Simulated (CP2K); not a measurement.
# C3H6O3 (1,3,5-trioxane): B3LYP/6-31G(d) (spherical functions)

What is the energy change on altering one bond length of C3H6O3 (1,3,5-trioxane) at B3LYP/6-31G* (spherical functions)? 

Program for the calculation: CP2K 2026.2.

### Step 1. The molecule

C3H6O3 has 12 atoms, charge 0, and is taken as a singlet. As SMILES, `C1OCOCO1`. The shape is that of a PBE0-D4/def2-TZVP optimisation. The six-membered ring is boat-like, not the chair, which as a rule lies lower.

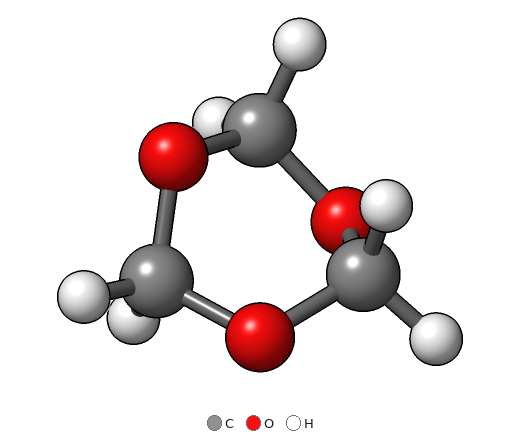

Viewed from a chosen angle; carbon grey, oxygen red, hydrogen white.

### Step 2. A single-point energy at B3LYP/6-31G(d) (spherical functions)

Contents of molecule.xyz:

```xyz
12

C     -0.908600    -0.603100     0.776800
O      0.282700    -0.252400     1.436900
C      1.174400     0.367100     0.543000
O      1.015900    -0.147200    -0.747600
C     -0.237900     0.214400    -1.266900
O     -1.194600     0.309800    -0.243100
H     -0.823100    -1.619600     0.365200
H     -1.720800    -0.556600     1.501700
H      2.189000     0.139800     0.869000
H      1.009000     1.454600     0.542700
H     -0.501500    -0.561900    -1.995500
H     -0.207400     1.199600    -1.748200
```

Contents of calc.inp:

```
&GLOBAL
  PROJECT calc
  RUN_TYPE ENERGY
  PRINT_LEVEL MEDIUM
&END GLOBAL

&FORCE_EVAL
  METHOD Quickstep
  &DFT
    BASIS_SET_FILE_NAME ./6_31gs.basis
    POTENTIAL_FILE_NAME POTENTIAL
    ! Quickstep
    &QS
      METHOD GAPW
      EPS_DEFAULT 1.0E-10
    &END QS
    ! real-space grids
    &MGRID
      CUTOFF 280
      REL_CUTOFF 50
      NGRIDS 4
    &END MGRID
    &POISSON
      PERIODIC NONE
      POISSON_SOLVER MULTIPOLE
    &END POISSON
    &SCF
      SCF_GUESS ATOMIC
      EPS_SCF 1.0E-07
      MAX_SCF 100
      ADDED_MOS 10
      &DIAGONALIZATION
        ALGORITHM STANDARD
      &END DIAGONALIZATION
      &MIXING
        METHOD DIRECT_P_MIXING
        ALPHA 0.4
      &END MIXING
    &END SCF
    ! exchange and correlation
    &XC
      &XC_FUNCTIONAL
        &HYB_GGA_XC_B3LYP
        &END HYB_GGA_XC_B3LYP
      &END XC_FUNCTIONAL
      &HF
        FRACTION 0.2
        &SCREENING
          EPS_SCHWARZ 1.0E-10
        &END SCREENING
        &MEMORY
          MAX_MEMORY 1050
        &END MEMORY
      &END HF
    &END XC
    ! extra output
    &PRINT
      &MOMENTS
        PERIODIC F
        REFERENCE COM
        MAX_MOMENT 1
      &END MOMENTS
      &MO ON
        ENERGIES T
        OCCUPATION_NUMBERS T
        NDIGITS 6
        &EACH
          QS_SCF 0
        &END EACH
        ADD_LAST NUMERIC
      &END MO
      &LOWDIN ON
      &END LOWDIN
      &HIRSHFELD OFF
      &END HIRSHFELD
    &END PRINT
  &END DFT
  ! atoms, cell and kinds
  &SUBSYS
    &CELL
      ABC 10.9 10.1 10.5
      PERIODIC NONE
    &END CELL
    &TOPOLOGY
      COORD_FILE_NAME molecule.xyz
      COORD_FILE_FORMAT XYZ
      &CENTER_COORDINATES
      &END CENTER_COORDINATES
    &END TOPOLOGY
    &KIND C
      BASIS_SET 6-31Gs
      POTENTIAL ALL
      LEBEDEV_GRID 194
      RADIAL_GRID 100
    &END KIND
    &KIND O
      BASIS_SET 6-31Gs
      POTENTIAL ALL
      LEBEDEV_GRID 194
      RADIAL_GRID 100
    &END KIND
    &KIND H
      BASIS_SET 6-31Gs
      POTENTIAL ALL
      LEBEDEV_GRID 194
      RADIAL_GRID 100
    &END KIND
  &END SUBSYS
&END FORCE_EVAL
```

On the command line:

```console
$ OMP_NUM_THREADS=1 cp2k.psmp -i calc.inp > calc.out 2>&1
```

The program printed:

```text
CP2K| version string:                                       CP2K version 2026.2
[...]
 GLOBAL| Method name                                                        CP2K
[...]
 GLOBAL| Run type                                                         ENERGY
[...]
 DFT| Spin restricted Kohn-Sham (RKS) calculation                            RKS
 DFT| Multiplicity                                                             1
[...]
 DFT| Charge                                                                   0
[...]
 FUNCTIONAL| HYB_GGA_XC_B3LYP:
[...]
 QS| Method:                                                                GAPW
[...]
 QS| Density cutoff [a.u.]:                                                140.0
[...]
 QS| Relative density cutoff [a.u.]:                                        25.0
[...]
                             - Atoms:                                         12
[...]
                             - Spherical basis functions:                     96
[...]
 Number of electrons:                                                         48
[...]
     1 P_Mix/Diag. 0.40E+00    5.5     0.50945612      -344.8983641285 -3.45E+02
[...]
    13 DIIS/Diag.  0.13E-06    1.7     0.00000007      -343.5507375299 -1.59E-12
  *** SCF run converged in    13 steps ***
[...]
  Overlap energy of the core charge distribution:               0.00000465718393
  Self energy of the core charge distribution:               -314.53144429397560
  Core Hamiltonian energy:                                    -37.72331009181033
  Hartree energy:                                             100.89185020563858
  Exchange-correlation energy:                                -15.20928908865847
  Hartree-Fock Exchange energy:                                -8.49460720194351
[...]
                     Mulliken Population Analysis
 #  Atom  Element  Kind  Atomic population                           Net charge
       1     C        1          5.808363                              0.191637
       2     O        2          8.478770                             -0.478770
       3     C        1          5.808562                              0.191438
       4     O        2          8.474226                             -0.474226
       5     C        1          5.810351                              0.189649
       6     O        2          8.474336                             -0.474336
       7     H        3          0.871223                              0.128777
       8     H        3          0.844088                              0.155912
       9     H        3          0.843831                              0.156169
      10     H        3          0.871043                              0.128957
      11     H        3          0.857551                              0.142449
      12     H        3          0.857656                              0.142344
[...]
  Dipole moment [Debye]
    X= -0.1388482E+00 Y=  0.1283368E+00 Z= -0.7329566E+00  Total=      0.7569508
 ENERGY| Total FORCE_EVAL ( QS ) energy [hartree]           -343.550737529888181
[...]
```

It took 27 s on 1 thread of Arm Neoverse V1, shared host; peak memory 0.71 GiB.

### Step 3. The distorted shape

Contents of gas.inp:

```
&GLOBAL
   PROJECT_NAME gas
   RUN_TYPE ENERGY
   PRINT_LEVEL MEDIUM
&END GLOBAL

&FORCE_EVAL
   METHOD QUICKSTEP
   &DFT
      BASIS_SET_FILE_NAME ./6_31gs.basis
      POTENTIAL_FILE_NAME POTENTIAL
      # Quickstep
      &QS
         METHOD GAPW
         EPS_DEFAULT 1.0E-10
      &END QS
      # real-space grids
      &MGRID
         CUTOFF 280
         REL_CUTOFF 50
         NGRIDS 4
      &END MGRID
      # no periodic images
      &POISSON
         PERIODIC NONE
         POISSON_SOLVER MULTIPOLE
      &END POISSON
      &SCF
         SCF_GUESS ATOMIC
         EPS_SCF 1.0E-07
         MAX_SCF 80
         ADDED_MOS 5
         &DIAGONALIZATION
            ALGORITHM STANDARD
         &END DIAGONALIZATION
         &MIXING
            METHOD DIRECT_P_MIXING
            ALPHA 0.4
         &END MIXING
      &END SCF
      # exchange and correlation
      &XC
         &XC_FUNCTIONAL
            &HYB_GGA_XC_B3LYP
            &END HYB_GGA_XC_B3LYP
         &END XC_FUNCTIONAL
         # exact exchange
         &HF
            FRACTION 0.2
            &SCREENING
               EPS_SCHWARZ 1.0E-10
            &END SCREENING
            &MEMORY
               MAX_MEMORY 1050
            &END MEMORY
         &END HF
      &END XC
      # extra output
      &PRINT
         &MOMENTS
            PERIODIC F
            REFERENCE COM
            MAX_MOMENT 1
         &END MOMENTS
         &MO ON
            ENERGIES T
            OCCUPATION_NUMBERS T
            NDIGITS 6
            &EACH
               QS_SCF 0
            &END EACH
            ADD_LAST NUMERIC
         &END MO
         &LOWDIN ON
         &END LOWDIN
         &HIRSHFELD OFF
         &END HIRSHFELD
      &END PRINT
   &END DFT
   &SUBSYS
      # vacuum box
      &CELL
         ABC 10.9 11.3 10.5
         PERIODIC NONE
      &END CELL
      &COORD
         UNIT bohr
         C     -1.9108911     1.1653998     2.4013147
         O      0.3403397     1.8281267     3.6487229
         C      2.0254085     2.9988121     1.9594967
         O      1.7258869     2.0269259    -0.4793838
         C     -0.6434517     2.7102509    -1.4607186
         O     -2.4513527     2.8905307     0.4739830
         H     -1.5554336    -3.0606004     0.6901280
         H     -3.4457266     1.2532720     3.7711771
         H      3.9427246     2.5692773     2.5755474
         H      1.7128478     5.0538892     1.9589298
         H     -1.1415836     1.2432565    -2.8375731
         H     -0.5858151     4.5720091    -2.3702438
      &END COORD
      &TOPOLOGY
         &CENTER_COORDINATES
         &END CENTER_COORDINATES
      &END TOPOLOGY
      &KIND C
         BASIS_SET 6-31Gs
         POTENTIAL ALL
         LEBEDEV_GRID 194
         RADIAL_GRID 100
      &END KIND
      &KIND O
         BASIS_SET 6-31Gs
         POTENTIAL ALL
         LEBEDEV_GRID 194
         RADIAL_GRID 100
      &END KIND
      &KIND H
         BASIS_SET 6-31Gs
         POTENTIAL ALL
         LEBEDEV_GRID 194
         RADIAL_GRID 100
      &END KIND
   &END SUBSYS
&END FORCE_EVAL
```

On the command line:

```console
$ OMP_NUM_THREADS=1 cp2k.psmp gas.inp > gas.out
```

The program printed:

```text
CP2K| version string:                                       CP2K version 2026.2
[...]
 GLOBAL| Method name                                                        CP2K
[...]
 GLOBAL| Run type                                                         ENERGY
[...]
 DFT| Spin restricted Kohn-Sham (RKS) calculation                            RKS
 DFT| Multiplicity                                                             1
[...]
 DFT| Charge                                                                   0
[...]
 FUNCTIONAL| HYB_GGA_XC_B3LYP:
[...]
 QS| Method:                                                                GAPW
[...]
 QS| Density cutoff [a.u.]:                                                140.0
[...]
 QS| Relative density cutoff [a.u.]:                                        25.0
[...]
                             - Atoms:                                         12
[...]
                             - Spherical basis functions:                     96
[...]
 Number of electrons:                                                         48
[...]
     1 P_Mix/Diag. 0.40E+00    5.5     0.51063983      -344.6384396687 -3.45E+02
[...]
    20 DIIS/Diag.  0.82E-07    1.8     0.00000003      -343.3985101056 -3.41E-13
  *** SCF run converged in    20 steps ***
[...]
  Overlap energy of the core charge distribution:               0.00000398014359
  Self energy of the core charge distribution:               -314.53144429397560
  Core Hamiltonian energy:                                    -38.22358286439297
  Hartree energy:                                             101.34221675006235
  Exchange-correlation energy:                                -15.03280001393150
  Hartree-Fock Exchange energy:                                -8.43415312858678
[...]
                     Mulliken Population Analysis
 #  Atom  Element  Kind  Atomic population                           Net charge
       1     C        1          5.693952                              0.306048
       2     O        2          8.422118                             -0.422118
       3     C        1          5.819741                              0.180259
       4     O        2          8.456392                             -0.456392
       5     C        1          5.807729                              0.192271
       6     O        2          8.435902                             -0.435902
       7     H        3          1.182244                             -0.182244
       8     H        3          0.822832                              0.177168
       9     H        3          0.824599                              0.175401
      10     H        3          0.855151                              0.144849
      11     H        3          0.828480                              0.171520
      12     H        3          0.850859                              0.149141
[...]
  Dipole moment [Debye]
    X=  0.4188645E+00 Y=  0.3008604E+01 Z= -0.2243035E+00  Total=      3.0458915
 ENERGY| Total FORCE_EVAL ( QS ) energy [hartree]           -343.398510105570722
[...]
```

It took 41 s on 1 thread of Arm Neoverse V1, shared host; peak memory 0.77 GiB.

### Step 4. Summary of results

Level: B3LYP/6-31G* (spherical functions).

| quantity | value |
| --- | --- |
| first shape: total energy | -343.55074 Eh |
| first shape: dipole moment | 0.76 D |
| first shape: HOMO energy | -7.05 eV |
| first shape: LUMO energy | 2.56 eV |
| first shape: HOMO–LUMO gap | 9.60 eV |
| distorted shape: total energy | -343.39851 Eh |
| distorted shape: dipole moment | 3.05 D |
| distorted shape: HOMO energy | -5.87 eV |
| distorted shape: LUMO energy | -2.43 eV |
| distorted shape: HOMO–LUMO gap | 3.44 eV |
| energy change with the C1–H7 bond stretched from 1.100 to 2.420 Å | 4.142 eV |

What this shows: One bond (distorted shape) is far stretched, which a spin-restricted single reference describes badly; a broken-symmetry solution may lie lower. With the C1–H7 bond stretched from 1.100 to 2.420 Å the energy rises by 4.14 eV (400 kJ/mol). The first shape isn't relaxed at this level, so the change isn't measured from a minimum. A restricted reference can't describe the breaking bond well at this length.
